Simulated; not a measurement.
# Atomic motion in the optical modes of WSeS

A single layer of WSeS with a hexagonal cell, 3.2 Å from its lowest to its highest nuclei, a = 3.207 Å in the plane. Drawn are two of the zone-centre modes. The arrows give direction and relative size of each atom's displacement. Modes computed with PBEsol by linear response (a plane-wave cutoff of 420 eV and 12 × 12 × 1 k-points).

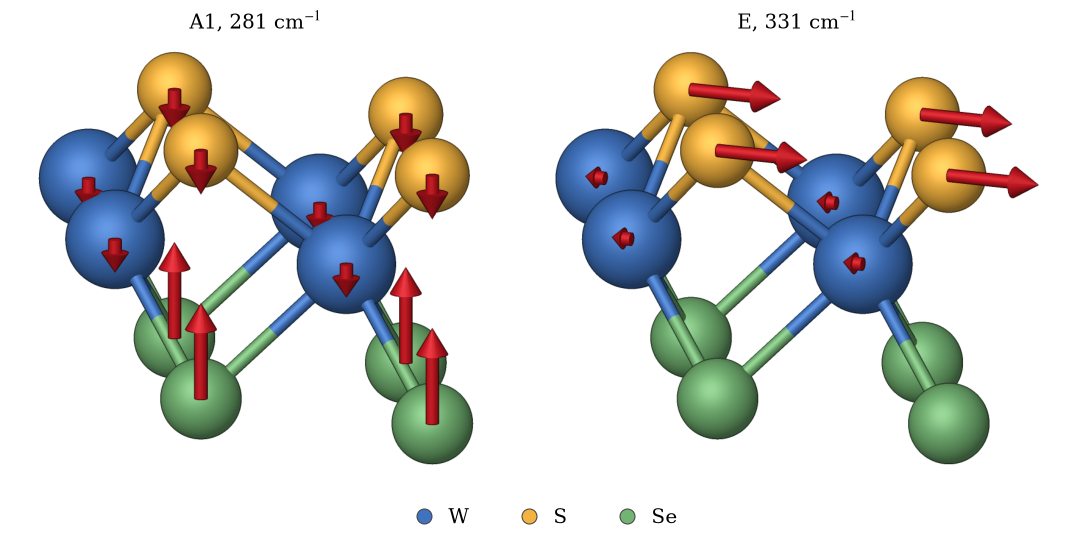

- The A1 mode at 281 cm⁻¹: Se has 73 % of the kinetic energy.
- The E mode at 331 cm⁻¹ is twofold, so the motion can also point elsewhere; in it S has 76 % of the kinetic energy.

Cost of the run (DFPT phonons, PBEsol, WSeS, 3 atoms, k-mesh 12×12×1, cutoff 420 eV): 67 s of wall time on 4 threads of Arm Neoverse V1, shared host.
